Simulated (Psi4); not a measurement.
**Single-point calculation of SnH2ClO2**

SnH2ClO2, multiplicity 2, SMILES [OH][Sn]([OH])[Cl], computed with PBE0/def2-TZVP, UKS, core potentials def2 (Psi4 1.11).

The geometry comes from this level: PBE0-D4/def2-TZVP.

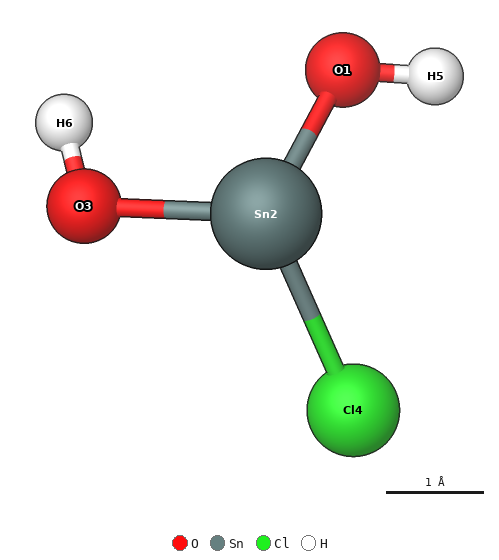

Figure 1. The input geometry (ball-and-stick view, seen at a tilt; atoms are numbered from 1 in the order of the input). Sticks mark near contacts. Bond lengths as drawn: Cl–Sn 2.35 Å, H–O 0.96 Å and O–Sn 1.96 to 1.97 Å.

## Input file (job.dat)
```
memory 1.6 GB

molecule {
  0 2
  O     -0.447400     1.400500    -0.158300
  Sn     0.371800    -0.318200    -0.659700
  O      1.256500    -0.847900     1.007700
  Cl    -1.328200    -1.877100    -1.106600
  H     -1.182700     1.666400    -0.718500
  H      1.372100    -0.087800     1.589200
  symmetry c1
}

set globals {
  basis     def2-TZVP
  reference uks
  scf_type  df
  guess     modhuckel
}

result = energy("pbe0")
```

Machine: 1 thread of Intel Xeon (Sapphire Rapids), 16 GiB of memory available, shared host.

Command:
```bash
psi4 -i job.dat -o job.out -n 1
```

## Log
```
Psi4 1.11 release

   => Loading Basis Set <=

    Name: DEF2-TZVP
    Role: ORBITAL
    Keyword: BASIS

    !!!  WARNING: ECP capability is in beta. Please check occupations closely.  !!!

         ---------------------------------------------------------
                                   SCF
                              UKS Reference
                        1 Threads,   1525 MiB Core
         ---------------------------------------------------------

  ==> Geometry <==

    Molecular point group: c1
    Full point group: C1

    Geometry (in Angstrom), charge = 0, multiplicity = 2:

       Center              X                  Y                   Z               Mass
    ------------   -----------------  -----------------  -----------------  -----------------
         O           -0.507049421227     1.894807946711     0.388789779136    15.994914619570
         SN           0.312150578773     0.176107946711    -0.112610220864   119.902201630000
         O            1.196850578773    -0.353592053289     1.554789779136    15.994914619570
         CL          -1.387849421227    -1.382792053289    -0.559510220864    34.968852682000
         H           -1.242349421227     2.160707946711    -0.171410220864     1.007825032230
         H            1.312450578773     0.406507946711     2.136289779136     1.007825032230

  Running in c1 symmetry.

  Rotational constants: A =      0.15770  B =      0.07637  C =      0.06081 [cm^-1]
  Rotational constants: A =   4727.69285  B =   2289.54357  C =   1823.17338 [MHz]
  Nuclear repulsion =  256.603148415413614

  Charge       = 0
  Multiplicity = 2
  Electrons    = 57
  Nalpha       = 29
  Nbeta        = 28

  ==> Algorithm <==

  SCF Algorithm Type is DF.
  DIIS enabled.
  MOM disabled.
  Fractional occupation disabled.
  Guess Type is MODHUCKEL.
  Energy threshold   = 1.00e-06
  Density threshold  = 1.00e-06
  Integral threshold = 1.00e-12

  ==> Primary Basis <==

  Basis Set: DEF2-TZVP
    Blend: DEF2-TZVP
    Number of shells: 59
    Number of basis functions: 161
    Number of Cartesian functions: 185
    Spherical Harmonics?: true
    Max angular momentum: 3

  Core potential: DEF2-TZVP
    Number of shells: 4
    Number of ECP primitives: 18
    Number of ECP core electrons: 28
    Max angular momentum: 3

  ==> DFT Potential <==

   => LibXC <=

    Version 7.1.2

   => Composite Functional: PBE0 <=

    PBE0 Hyb-GGA Exchange-Correlation Functional

    Deriv               =              1
    GGA                 =           TRUE
    Meta                =          FALSE

    Exchange Hybrid     =           TRUE
    MP2 Hybrid          =          FALSE

   => Exchange Functionals <=

    0.7500   Perdew, Burke & Ernzerhof

   => Exact (HF) Exchange <=

    0.2500               HF

   => Correlation Functionals <=

    1.0000   Perdew, Burke & Ernzerhof

   => LibXC Density Thresholds  <==

    XC_HYB_GGA_XC_PBEH:  1.00E-15

   => Molecular Quadrature <=

    Radial Scheme          =       TREUTLER
    Pruning Scheme         =           NONE
    Nuclear Scheme         =       TREUTLER

    Blocking Scheme        =         OCTREE
    BS radius alpha        =              1
    Pruning alpha          =              1
    Radial Points          =             75
    Spherical Points       =            302
    Total Points           =         130605
    Total Blocks           =           1053
    Max Points             =            256
    Max Functions          =            152
    Weights Tolerance      =       1.00E-15

   => Loading Basis Set <=

    Name: (DEF2-TZVP AUX)
    Role: JKFIT
    Keyword: DF_BASIS_SCF

  ==> Integral Setup <==

  DFHelper Memory: AOs need 0.107 GiB; user supplied 0.699 GiB.
  SCF_SUBTYPE=INCORE selected. In-core MEM_DF algorithm will be used.
  Using in-core AOs.

  ==> MemDFJK: Density-Fitted J/K Matrices <==

    J tasked:                   Yes
    K tasked:                   Yes
    wK tasked:                   No
    Memory [MiB]:               715
    Algorithm:                 Core
    Schwarz Cutoff:           1E-12
    Mask sparsity (%):       4.8378
    Fitting Condition:        1E-10

   => Auxiliary Basis Set <=

  Basis Set: (DEF2-TZVP AUX)
    Blend: DEF2-UNIVERSAL-JKFIT
    Number of shells: 146
    Number of basis functions: 536
    Number of Cartesian functions: 690
    Spherical Harmonics?: true
    Max angular momentum: 5

  Cached 100.0% of DFT collocation blocks in 0.419 [GiB].

  Minimum eigenvalue in the overlap matrix is 3.0811360986E-03.
  Reciprocal condition number of the overlap matrix is 5.8198422333E-04.
    Using symmetric orthogonalization.

  ==> Pre-Iterations <==

 WARNING: Atomic UHF is not converging! Try casting from a smaller basis or call Rob at CCMST.
   -------------------------------------------------------
    Irrep   Nso     Nmo     Nalpha   Nbeta   Ndocc  Nsocc
   -------------------------------------------------------
     A        161     161      29      28      28       1
   -------------------------------------------------------
    Total     161     161      29      28      28       1
   -------------------------------------------------------

  ==> Iterations <==

                           Total Energy        Delta E     RMS |[F,P]|

   @DF-UKS iter   1:  -823.94586270633749   -8.23946e+02   1.46742e-02 ADIIS/DIIS
   @DF-UKS iter   2:  -825.78258788231005   -1.83673e+00   4.57665e-03 ADIIS/DIIS
   @DF-UKS iter   3:  -825.83491988191361   -5.23320e-02   4.07807e-03 ADIIS/DIIS
   @DF-UKS iter   4:  -825.96822060142233   -1.33301e-01   1.59312e-03 ADIIS/DIIS
   @DF-UKS iter   5:  -825.99095873931037   -2.27381e-02   3.80228e-04 ADIIS/DIIS
   @DF-UKS iter   6:  -825.99242101500511   -1.46228e-03   1.23450e-04 ADIIS/DIIS
   @DF-UKS iter   7:  -825.99256661236575   -1.45597e-04   6.94560e-05 DIIS
   @DF-UKS iter   8:  -825.99262042416035   -5.38118e-05   2.64513e-05 DIIS
   @DF-UKS iter   9:  -825.99262965792957   -9.23377e-06   9.57497e-06 DIIS
   @DF-UKS iter  10:  -825.99263134881437   -1.69088e-06   3.90412e-06 DIIS
   @DF-UKS iter  11:  -825.99263159858572   -2.49771e-07   1.11062e-06 DIIS
   @DF-UKS iter  12:  -825.99263163000921   -3.14235e-08   3.07693e-07 DIIS
  Energy and wave function converged.

  ==> Post-Iterations <==

   Electrons on quadrature grid:
      Nalpha   =   28.9999870666 ; deviation = -1.293e-05
      Nbeta    =   27.9999878361 ; deviation = -1.216e-05
      Ntotal   =   56.9999749026 ; deviation = -2.510e-05

   @Spin Contamination Metric:   4.722475437E-03
   @S^2 Expected:                7.500000000E-01
   @S^2 Observed:                7.547224754E-01
   @S   Expected:                5.000000000E-01
   @S   Observed:                5.000000000E-01

    Orbital Energies [Eh]
    ---------------------

    Alpha Occupied:

       1A   -101.697396     2A    -19.222048     3A    -19.219544
       4A     -9.523499     5A     -7.256892     6A     -7.250208
       7A     -7.249969     8A     -5.185201     9A     -3.520294
      10A     -3.516850    11A     -3.515467    12A     -1.107955
      13A     -1.098338    14A     -1.085275    15A     -1.081734
      16A     -1.080590    17A     -1.015195    18A     -0.990921
      19A     -0.831162    20A     -0.560371    21A     -0.507115
      22A     -0.449972    23A     -0.389356    24A     -0.381829
      25A     -0.369901    26A     -0.346522    27A     -0.338257
      28A     -0.336309    29A     -0.264484

    Alpha Virtual:

      30A     -0.015009    31A     -0.006397    32A     -0.003196
      33A      0.065034    34A      0.086921    35A      0.102146
      36A      0.121427    37A      0.138888    38A      0.200286
      39A      0.218345    40A      0.224562    41A      0.234317
      42A      0.252921    43A      0.271574    44A      0.366580
      45A      0.379389    46A      0.381937    47A      0.402042
      48A      0.423395    49A      0.438606    50A      0.467988
      51A      0.479680    52A      0.492829    53A      0.510332
      54A      0.519220    55A      0.535221    56A      0.562239
      57A      0.573162    58A      0.619075    59A      0.636203
      60A      0.673455    61A      0.684051    62A      0.742085
      63A      0.751432    64A      0.768795    65A      0.791364
      66A      0.845967    67A      0.874891    68A      0.890476
      69A      0.895136    70A      0.961254    71A      0.990373
      72A      1.040837    73A      1.094346    74A      1.106695
      75A      1.126735    76A      1.178938    77A      1.263388
      78A      1.291844    79A      1.335180    80A      1.475966
      81A      1.520922    82A      1.638311    83A      1.667172
      84A      1.744550    85A      1.764115    86A      1.776052
      87A      1.797379    88A      1.802743    89A      1.874686
      90A      1.893267    91A      1.928846    92A      1.981947
      93A      2.071220    94A      2.077299    95A      2.085806
      96A      2.095592    97A      2.096722    98A      2.100800
      99A      2.127438   100A      2.137229   101A      2.169056
     102A      2.219330   103A      2.242563   104A      2.250815
     105A      2.257350   106A      2.275739   107A      2.300146
     108A      2.369836   109A      2.385932   110A      2.413558
     111A      2.468905   112A      2.481719   113A      2.503911
     114A      2.546448   115A      2.583552   116A      2.653952
     117A      2.665556   118A      2.682012   119A      2.714587
     120A      2.865942   121A      2.898962   122A      3.084681
     123A      3.271303   124A      3.640320   125A      3.772037
     126A      3.790048   127A      5.111832   128A      5.127416
     129A      5.139707   130A      5.145553   131A      5.168754
     132A      5.176799   133A      5.195298   134A      5.208377
     135A      5.399619   136A      5.404210   137A      5.435203
     138A      5.441307   139A      6.169744   140A      6.179951
     141A      6.337256   142A      6.356002   143A      6.425701
     144A      6.438139   145A      6.441695   146A      6.496547
     147A      6.719818   148A      6.726160   149A      6.971757
     150A      6.989340   151A     10.759342   152A     10.763725
     153A     10.928721   154A     24.934307   155A     36.338034
     156A     36.851556   157A     36.977416   158A     36.994024
     159A     43.446544   160A     43.525862   161A    113.606522

    Beta Occupied:

       1A   -101.695905     2A    -19.217584     3A    -19.215085
       4A     -9.522131     5A     -7.252662     6A     -7.249159
       7A     -7.248938     8A     -5.182742     9A     -3.517432
      10A     -3.514810    11A     -3.514255    12A     -1.102967
      13A     -1.093747    14A     -1.080689    15A     -1.078610
      16A     -1.077056    17A     -1.005188    18A     -0.981432
      19A     -0.821841    20A     -0.548170    21A     -0.501092
      22A     -0.437074    23A     -0.369181    24A     -0.364167
      25A     -0.359302    26A     -0.336367    27A     -0.334149
      28A     -0.332818

    Beta Virtual:

      29A     -0.159140    30A      0.000934    31A      0.005889
      32A      0.013759    33A      0.072314    34A      0.094968
      35A      0.113306    36A      0.131099    37A      0.145848
      38A      0.212877    39A      0.229968    40A      0.233422
      41A      0.243636    42A      0.263471    43A      0.279190
      44A      0.371280    45A      0.384095    46A      0.391163
      47A      0.405829    48A      0.426116    49A      0.442388
      50A      0.473558    51A      0.489585    52A      0.500600
      53A      0.514445    54A      0.524863    55A      0.541714
      56A      0.566236    57A      0.579606    58A      0.625961
      59A      0.641355    60A      0.688234    61A      0.692195
      62A      0.752281    63A      0.761032    64A      0.780961
      65A      0.802448    66A      0.852101    67A      0.887299
      68A      0.899110    69A      0.901112    70A      0.979398
      71A      1.006543    72A      1.056936    73A      1.104775
      74A      1.116520    75A      1.140817    76A      1.190144
      77A      1.272432    78A      1.294074    79A      1.338197
      80A      1.480249    81A      1.524462    82A      1.640394
      83A      1.669869    84A      1.752628    85A      1.769980
      86A      1.778323    87A      1.802851    88A      1.808772
      89A      1.882017    90A      1.898520    91A      1.937209
      92A      1.987297    93A      2.075150    94A      2.081752
      95A      2.088606    96A      2.097449    97A      2.098599
      98A      2.104648    99A      2.132288   100A      2.143382
     101A      2.175756   102A      2.224397   103A      2.248284
     104A      2.255302   105A      2.259920   106A      2.279016
     107A      2.306111   108A      2.377585   109A      2.393210
     110A      2.419579   111A      2.475836   112A      2.489066
     113A      2.511904   114A      2.552524   115A      2.589589
     116A      2.658007   117A      2.670059   118A      2.689933
     119A      2.723280   120A      2.872748   121A      2.905365
     122A      3.092634   123A      3.280376   124A      3.648712
     125A      3.775373   126A      3.794470   127A      5.118582
     128A      5.134493   129A      5.146707   130A      5.152541
     131A      5.178684   132A      5.186814   133A      5.205650
     134A      5.218329   135A      5.402212   136A      5.409053
     137A      5.440268   138A      5.448936   139A      6.175166
     140A      6.184618   141A      6.345738   142A      6.365741
     143A      6.436326   144A      6.451222   145A      6.455411
     146A      6.506187   147A      6.732705   148A      6.738521
     149A      6.976576   150A      6.994352   151A     10.761444
     152A     10.764864   153A     10.934228   154A     24.936525
     155A     36.339118   156A     36.856427   157A     36.979274
     158A     36.994756   159A     43.450555   160A     43.529865
     161A    113.606866

    Final Occupation by Irrep:
              A
    DOCC [    28 ]
    SOCC [     1 ]
    NA   [    29 ]
    NB   [    28 ]

  @DF-UKS Final Energy:  -825.99263163000921

   => Energetics <=

    Nuclear Repulsion Energy =            256.6031484154136137
    One-Electron Energy =               -1732.5696717182204338
    Two-Electron Energy =                 698.5335713578623427
    DFT Exchange-Correlation Energy =     -48.5596796850648147
    Empirical Dispersion Energy =           0.0000000000000000
    VV10 Nonlocal Energy =                  0.0000000000000000
    Total Energy =                       -825.9926316300092139

  UHF NO Occupations:
  HONO-2 :   27  A 1.9994237
  HONO-1 :   28  A 1.9988335
  HONO-0 :   29  A 1.0000000
  LUNO+0 :   30  A 0.0011665
  LUNO+1 :   31  A 0.0005763
  LUNO+2 :   32  A 0.0003986
  LUNO+3 :   33  A 0.0000502

Computation Completed

Properties will be evaluated at   0.000000,   0.000000,   0.000000 [a0]

Properties computed using the SCF density matrix

 Multipole Moments:

 ------------------------------------------------------------------------------------
     Multipole            Electronic (a.u.)      Nuclear  (a.u.)        Total (a.u.)
 ------------------------------------------------------------------------------------

 L = 1.  Multiply by 2.5417464519 to convert [e a0] to [Debye]
 Dipole X            :         21.3263353          -21.0470458            0.2792894
 Dipole Y            :          9.7455164           -8.9500208            0.7954956
 Dipole Z            :        -10.9435570           10.4396359           -0.5039211
 Magnitude           :                                                    0.9822181

 ------------------------------------------------------------------------------------

	total time  =         11 seconds =       0.18 minutes

    Psi4 run time: 0:00:11.40
```

## Summary

```json
{"quantity": "outcome", "value": "converged"}
{"quantity": "total energy", "value": "−825.992632 hartree"}
{"quantity": "basis functions", "value": "161"}
{"quantity": "⟨S²⟩", "value": "0.755"}
{"quantity": "dipole moment", "value": "2.50 D"}
{"quantity": "wall time", "value": "13 s"}
{"quantity": "peak memory", "value": "0.75 GiB"}
```
